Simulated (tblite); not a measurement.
## Geometry relaxation of GePH$_{3}$Br (charge −1)

GePH$_{3}$Br, charge −1, computed with IPEA1-xTB, R-SCC (tblite 0.8.0).

The geometry comes from this level: GFN2-xTB.

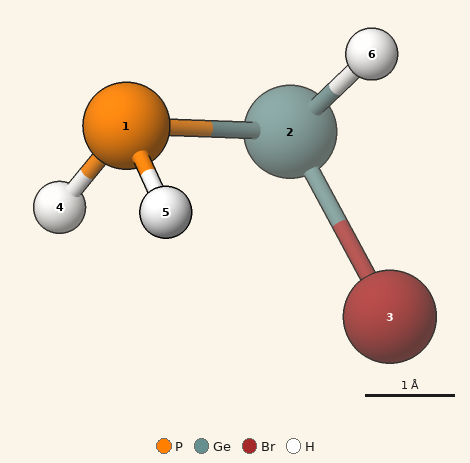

**Figure 1.** The structure as given in the input (ball-and-stick view, seen at a tilt; atoms are numbered from 1 in the order of the input). Sticks mark near contacts.

### Input file (script.py)
```python
"""IPEA1-xTB geometry optimisation with ASE"""
import json
import numpy as np
from ase import Atoms
from tblite.ase import TBLite
from ase.units import Debye
from ase.optimize import MDMin

system = Atoms(
    symbols=["P", "Ge", "Br", "H", "H", "H"],
    positions=[
        [-0.686960, 0.625310, -1.057330],
        [1.219350, -0.580850, -0.180330],
        [0.420300, -1.193040, 2.060390],
        [-1.396800, -0.520570, -1.352210],
        [-1.370690, 0.778710, 0.119820],
        [1.814800, 0.890430, 0.409670],
    ],
)
start = system.get_positions()

system.calc = TBLite(method="IPEA1-xTB", charge=-1, verbosity=0)
opt = MDMin(system, trajectory="opt.traj", logfile="-")
done = opt.run(fmax=0.02, steps=300)
print("converged:", done, "after", opt.nsteps, "steps")
print(f"Potential energy: {system.get_potential_energy():.6f} eV")
print(f"Dipole: {np.linalg.norm(system.get_dipole_moment()) / Debye:.4f} D")
print("Charges:", np.round(system.get_charges(), 4))
print("Final positions (angstrom):")
for a in system:
    print(f"{a.symbol:<2} {a.x:12.6f} {a.y:12.6f} {a.z:12.6f}")
print(f"largest displacement {np.linalg.norm(system.positions - start, axis=1).max():.4f} angstrom")
json.dump(dict(energy=system.get_potential_energy(), forces=system.get_forces().tolist(), dipole=system.get_dipole_moment().tolist(), charges=system.get_charges().tolist(),
               symbols=system.get_chemical_symbols(), start=start.tolist(), final=system.positions.tolist(), success=bool(done)), open("results.json", "w"))
```

Hardware: 1 thread of Intel Xeon @ 2.70GHz, 189 GiB of memory available, shared host.

Launched with:
```bash
python script.py
```

### The program's output
```
Step     Time          Energy          fmax
MDMin:    0 20:01:27     -290.189781        4.000340
MDMin:    1 20:01:27     -290.624844        1.827015
MDMin:    2 20:01:27     -290.244473        6.647203
MDMin:    3 20:01:27     -290.577952        2.484969
MDMin:    4 20:01:27     -290.731912        0.880111
MDMin:    5 20:01:27     -290.540953        4.236640
MDMin:    6 20:01:27     -290.706876        1.437807
MDMin:    7 20:01:27     -290.754535        0.305416
MDMin:    8 20:01:27     -290.718720        1.617927
MDMin:    9 20:01:27     -290.759870        0.256380
MDMin:   10 20:01:27     -290.761573        0.105909
MDMin:   11 20:01:27     -290.762990        0.087961
MDMin:   12 20:01:27     -290.764559        0.089192
MDMin:   13 20:01:27     -290.764798        0.180065
MDMin:   14 20:01:27     -290.766001        0.066630
MDMin:   15 20:01:27     -290.766492        0.064452
MDMin:   16 20:01:27     -290.767062        0.083502
MDMin:   17 20:01:27     -290.767257        0.129359
MDMin:   18 20:01:27     -290.767750        0.053097
MDMin:   19 20:01:27     -290.768054        0.050277
MDMin:   20 20:01:27     -290.768422        0.070667
MDMin:   21 20:01:27     -290.768513        0.112665
MDMin:   22 20:01:27     -290.768852        0.041898
MDMin:   23 20:01:27     -290.769047        0.040550
MDMin:   24 20:01:27     -290.769296        0.051208
MDMin:   25 20:01:27     -290.769333        0.088971
MDMin:   26 20:01:27     -290.769582        0.034900
MDMin:   27 20:01:27     -290.769691        0.033850
MDMin:   28 20:01:27     -290.769841        0.040379
MDMin:   29 20:01:27     -290.769889        0.057021
MDMin:   30 20:01:27     -290.770039        0.032984
MDMin:   31 20:01:27     -290.770108        0.029287
MDMin:   32 20:01:27     -290.770211        0.036163
MDMin:   33 20:01:27     -290.770264        0.053760
MDMin:   34 20:01:27     -290.770364        0.036415
MDMin:   35 20:01:27     -290.770418        0.025264
MDMin:   36 20:01:27     -290.770504        0.028784
MDMin:   37 20:01:27     -290.770585        0.046016
MDMin:   38 20:01:27     -290.770629        0.053083
MDMin:   39 20:01:27     -290.770710        0.022487
MDMin:   40 20:01:27     -290.770785        0.022957
MDMin:   41 20:01:27     -290.770903        0.022679
MDMin:   42 20:01:27     -290.770942        0.067425
MDMin:   43 20:01:27     -290.771034        0.047012
MDMin:   44 20:01:27     -290.771088        0.020420
MDMin:   45 20:01:27     -290.771149        0.019058
converged: True after 45 steps
Potential energy: -290.771149 eV
Dipole: 3.9961 D
Charges: [-0.1358 -0.6389 -0.108  -0.0239 -0.0142 -0.0791]
Final positions (angstrom):
P     -0.667339     0.566346    -0.993035
Ge     1.195766    -0.439589    -0.113901
Br     0.415853    -1.235279     1.966810
H     -1.358786    -0.581471    -1.306540
H     -1.472084     0.883144     0.074929
H      1.886590     0.806837     0.371746
largest displacement 0.1579 angstrom
```

### Trajectory as extended XYZ (Å, eV, eV/Å), 17 of the 46 frames kept, from step=0 to step=45
```
6
Properties=species:S:1:pos:R:3:forces:R:3 step=0 energy=-290.18978
P    -0.6870    0.6253   -1.0573    0.7609  -1.2834   0.5932
Ge    1.2193   -0.5808   -0.1803   -0.4892   3.3815   2.0806
Br    0.4203   -1.1930    2.0604    0.3172   0.1295  -1.3117
H    -1.3968   -0.5206   -1.3522   -0.0017   0.1263  -0.2119
H    -1.3707    0.7787    0.1198    0.0227   0.2367   0.0296
H     1.8148    0.8904    0.4097   -0.6099  -2.5906  -1.1798
6
Properties=species:S:1:pos:R:3:forces:R:3 step=3 energy=-290.57795
P    -0.6466    0.5613   -1.0058   -0.3888   0.0863  -0.1189
Ge    1.1473   -0.5132   -0.1226    1.5865   1.8317   0.5504
Br    0.4289   -1.1901    1.9938   -0.2492  -0.2194   0.3224
H    -1.3966   -0.5316   -1.3706   -0.0001  -0.0536  -0.0251
H    -1.3821    0.8072    0.1193   -0.2272   0.1636   0.0431
H     1.8491    0.8665    0.3859   -0.7212  -1.8086  -0.7721
6
Properties=species:S:1:pos:R:3:forces:R:3 step=6 energy=-290.70688
P    -0.6583    0.5649   -1.0012   -0.0351  -0.1286   0.0683
Ge    1.1875   -0.4920   -0.1189    0.5165   1.2553   0.4740
Br    0.4170   -1.1993    1.9976   -0.0357  -0.0596  -0.0635
H    -1.3917   -0.5423   -1.3688    0.0528   0.0248   0.0518
H    -1.4077    0.8244    0.1192   -0.0823   0.0525  -0.0703
H     1.8533    0.8442    0.3721   -0.4161  -1.1444  -0.4602
6
Properties=species:S:1:pos:R:3:forces:R:3 step=8 energy=-290.71872
P    -0.6544    0.5616   -0.9919   -0.1219   0.0093  -0.0310
Ge    1.2065   -0.4332   -0.0978   -0.6088  -1.3957  -0.5470
Br    0.4149   -1.2036    1.9888   -0.0006  -0.0097   0.0070
H    -1.3863   -0.5487   -1.3619    0.1360   0.0295   0.0960
H    -1.4226    0.8324    0.1122   -0.1069   0.0593  -0.0377
H     1.8418    0.7915    0.3508    0.7021   1.3072   0.5127
6
Properties=species:S:1:pos:R:3:forces:R:3 step=11 energy=-290.76299
P    -0.6600    0.5643   -0.9928   -0.0075  -0.0059   0.0233
Ge    1.1993   -0.4565   -0.1085   -0.0364   0.0141  -0.0034
Br    0.4135   -1.2067    1.9886    0.0021  -0.0192  -0.0368
H    -1.3797   -0.5514   -1.3556    0.0465  -0.0237   0.0520
H    -1.4323    0.8377    0.1088   -0.0659   0.0399  -0.0423
H     1.8592    0.8125    0.3595    0.0613  -0.0052   0.0072
6
Properties=species:S:1:pos:R:3:forces:R:3 step=14 energy=-290.76600
P    -0.6625    0.5661   -0.9908    0.0053   0.0076   0.0127
Ge    1.1974   -0.4534   -0.1099   -0.0125   0.0406   0.0076
Br    0.4131   -1.2113    1.9844    0.0036  -0.0178  -0.0273
H    -1.3722   -0.5573   -1.3463    0.0232  -0.0331   0.0381
H    -1.4452    0.8456    0.1021   -0.0490   0.0341  -0.0297
H     1.8694    0.8103    0.3605    0.0294  -0.0314  -0.0014
6
Properties=species:S:1:pos:R:3:forces:R:3 step=17 energy=-290.76726
P    -0.6630    0.5680   -0.9897   -0.0367  -0.0312  -0.0009
Ge    1.1972   -0.4480   -0.1096   -0.0608  -0.0909  -0.0442
Br    0.4133   -1.2147    1.9811    0.0040  -0.0150  -0.0177
H    -1.3684   -0.5627   -1.3399    0.0474   0.0153   0.0463
H    -1.4533    0.8515    0.0974   -0.0323   0.0308  -0.0315
H     1.8743    0.8060    0.3607    0.0785   0.0910   0.0480
6
Properties=species:S:1:pos:R:3:forces:R:3 step=20 energy=-290.76842
P    -0.6647    0.5676   -0.9897   -0.0067   0.0155   0.0069
Ge    1.1948   -0.4492   -0.1114    0.0303   0.0623   0.0138
Br    0.4136   -1.2174    1.9788   -0.0010  -0.0202  -0.0085
H    -1.3649   -0.5650   -1.3345    0.0075  -0.0297   0.0268
H    -1.4586    0.8561    0.0937   -0.0252   0.0268  -0.0266
H     1.8796    0.8078    0.3630   -0.0048  -0.0548  -0.0125
6
Properties=species:S:1:pos:R:3:forces:R:3 step=22 energy=-290.76885
P    -0.6651    0.5681   -0.9896   -0.0081   0.0031   0.0021
Ge    1.1952   -0.4475   -0.1114    0.0031   0.0176   0.0000
Br    0.4137   -1.2188    1.9779    0.0018  -0.0169  -0.0123
H    -1.3639   -0.5667   -1.3322    0.0128  -0.0181   0.0287
H    -1.4607    0.8582    0.0920   -0.0229   0.0263  -0.0232
H     1.8807    0.8066    0.3633    0.0134  -0.0120   0.0046
6
Properties=species:S:1:pos:R:3:forces:R:3 step=25 energy=-290.76933
P    -0.6667    0.5686   -0.9891    0.0359  -0.0089  -0.0334
Ge    1.1960   -0.4441   -0.1114   -0.0529  -0.0597  -0.0323
Br    0.4140   -1.2220    1.9757    0.0056  -0.0124  -0.0143
H    -1.3617   -0.5700   -1.3269    0.0077  -0.0176   0.0268
H    -1.4645    0.8631    0.0876   -0.0425   0.0317   0.0171
H     1.8828    0.8043    0.3642    0.0461   0.0670   0.0361
6
Properties=species:S:1:pos:R:3:forces:R:3 step=28 energy=-290.76984
P    -0.6660    0.5683   -0.9904   -0.0245   0.0031   0.0156
Ge    1.1945   -0.4448   -0.1125    0.0184   0.0284   0.0073
Br    0.4144   -1.2239    1.9742    0.0008  -0.0158  -0.0089
H    -1.3607   -0.5720   -1.3235    0.0078  -0.0113   0.0235
H    -1.4674    0.8665    0.0863    0.0010   0.0185  -0.0359
H     1.8851    0.8059    0.3659   -0.0035  -0.0228  -0.0016
6
Properties=species:S:1:pos:R:3:forces:R:3 step=31 energy=-290.77011
P    -0.6669    0.5683   -0.9902    0.0063  -0.0035  -0.0105
Ge    1.1950   -0.4434   -0.1125   -0.0054   0.0011  -0.0051
Br    0.4146   -1.2256    1.9731    0.0024  -0.0141  -0.0099
H    -1.3600   -0.5735   -1.3209    0.0042  -0.0133   0.0224
H    -1.4684    0.8690    0.0840   -0.0162   0.0234  -0.0070
H     1.8856    0.8053    0.3666    0.0087   0.0064   0.0100
6
Properties=species:S:1:pos:R:3:forces:R:3 step=34 energy=-290.77036
P    -0.6666    0.5679   -0.9911   -0.0198   0.0037   0.0142
Ge    1.1947   -0.4428   -0.1130    0.0123   0.0163   0.0039
Br    0.4149   -1.2277    1.9717    0.0011  -0.0141  -0.0086
H    -1.3594   -0.5754   -1.3176    0.0035  -0.0115   0.0203
H    -1.4702    0.8723    0.0823    0.0059   0.0163  -0.0320
H     1.8865    0.8057    0.3678   -0.0031  -0.0107   0.0022
6
Properties=species:S:1:pos:R:3:forces:R:3 step=37 energy=-290.77058
P    -0.6677    0.5679   -0.9908    0.0277  -0.0146  -0.0337
Ge    1.1954   -0.4414   -0.1131   -0.0152  -0.0076  -0.0094
Br    0.4152   -1.2299    1.9703    0.0029  -0.0125  -0.0092
H    -1.3590   -0.5772   -1.3144    0.0019  -0.0089   0.0208
H    -1.4706    0.8753    0.0793   -0.0266   0.0262   0.0178
H     1.8866    0.8054    0.3687    0.0094   0.0175   0.0137
6
Properties=species:S:1:pos:R:3:forces:R:3 step=39 energy=-290.77071
P    -0.6672    0.5675   -0.9916    0.0004  -0.0038  -0.0053
Ge    1.1952   -0.4413   -0.1133    0.0009   0.0052  -0.0019
Br    0.4153   -1.2307    1.9698    0.0016  -0.0129  -0.0083
H    -1.3589   -0.5779   -1.3132    0.0014  -0.0100   0.0192
H    -1.4712    0.8766    0.0791   -0.0049   0.0191  -0.0107
H     1.8868    0.8058    0.3693    0.0006   0.0024   0.0070
6
Properties=species:S:1:pos:R:3:forces:R:3 step=42 energy=-290.77094
P    -0.6666    0.5660   -0.9936   -0.0345   0.0300   0.0473
Ge    1.1953   -0.4401   -0.1139    0.0165   0.0071   0.0042
Br    0.4157   -1.2340    1.9677    0.0004  -0.0120  -0.0082
H    -1.3586   -0.5801   -1.3083   -0.0086  -0.0260   0.0125
H    -1.4727    0.8815    0.0770    0.0330   0.0057  -0.0585
H     1.8869    0.8067    0.3711   -0.0068  -0.0048   0.0027
6
Properties=species:S:1:pos:R:3:forces:R:3 step=45 energy=-290.77115
P    -0.6673    0.5664   -0.9930    0.0017  -0.0058  -0.0073
Ge    1.1958   -0.4396   -0.1139    0.0012   0.0043  -0.0016
Br    0.4158   -1.2353    1.9668    0.0012  -0.0118  -0.0076
H    -1.3588   -0.5815   -1.3065    0.0000  -0.0076   0.0174
H    -1.4721    0.8831    0.0749   -0.0022   0.0174  -0.0074
H     1.8866    0.8068    0.3718   -0.0019   0.0035   0.0066
```

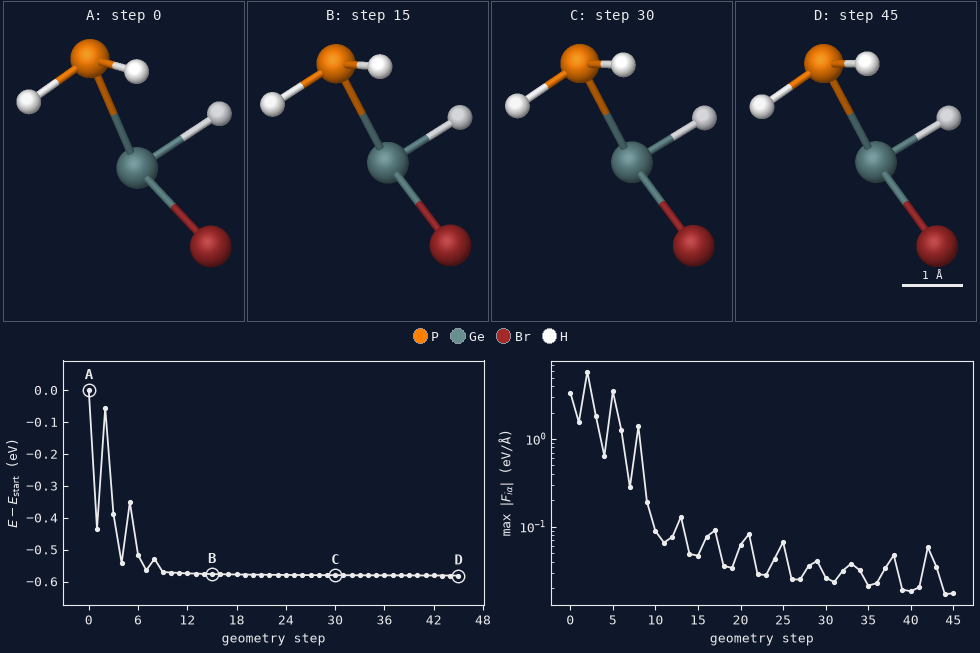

**Figure 2.** Frames of the relaxation (ball-and-stick view, seen at a tilt) above the curves, on which the letters mark them (steps are counted from 0).

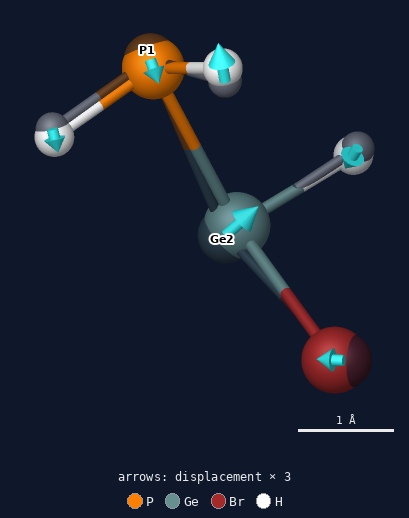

**Figure 3.** Start (faint) and end (solid) with the displacements as teal arrows, magnified 3 times (ball-and-stick view, seen at a tilt). The two geometries are laid on each other by the best rigid fit. Ge2 moves most after the best rigid fit: 0.16 Å. By element the largest moves are Ge 0.16 Å, H 0.15 Å, Br 0.10 Å, P 0.09 Å. Among the contacts that change: Ge2–H6 1.693 → 1.506 Å, P1–Ge2 2.420 → 2.293 Å, Ge2–Br3 2.456 → 2.360 Å, P1–H5 1.370 → 1.374 Å. Among the angles that change: P1–Ge2–H6 88.3° → 97.7°, Ge2–P1–H5 97.9° → 106.2°, Br3–Ge2–H6 90.8° → 98.4°. Over 45 geometry steps the energy falls by 0.581 eV. Largest force component: 3.4 eV/Å at the start, 0.017 eV/Å at the end. (Atoms are counted from 1 in the order of the input.)

### Key numbers

| quantity | value |
| --- | --- |
| outcome | converged |
| total energy | −10.685643 hartree |
| largest force | 0.019 eV/Å |
| wall time | 0.98 s |
| peak memory | 0.11 GiB |

Settings chosen away from the usual ones: optimiser.
